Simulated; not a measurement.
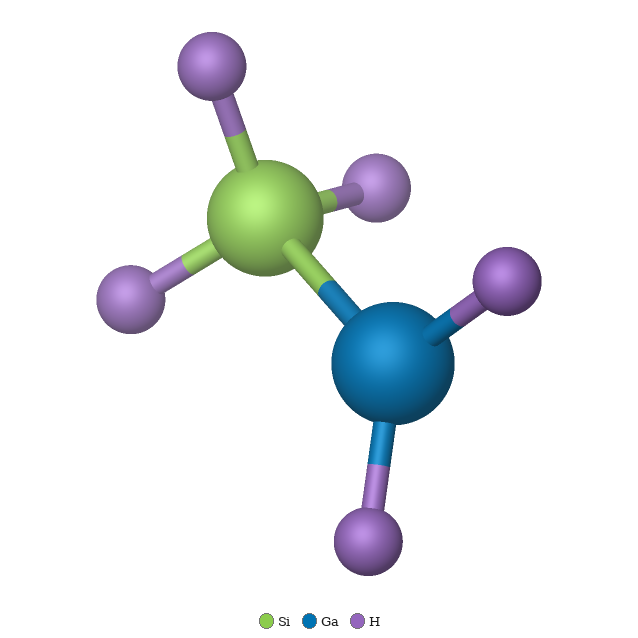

Ball-and-stick drawing of a structure. Every bond is drawn as one stick, whatever its order.

The computed structure is the end point of a PBE0-D4/def2-TZVP optimisation. No frequency run is at hand to confirm it as a minimum.

What is the molecular formula?

GaH₅Si, 7 atoms: 1 gallium, 5 hydrogen and 1 silicon.

How many bonds of each kind are drawn?

3 Si–H, 2 Ga–H, 1 Ga–Si.

What is its SMILES?

[SiH3][GaH2]

Name functional groups in it.

Among them: Si–H bond.

Run time: the PBE0-D4/def2-TZVP relaxation behind this (7 atoms in its input) needed 25 s of wall time on 2 threads of Arm Neoverse V1. The host was shared, and the program was a development build.
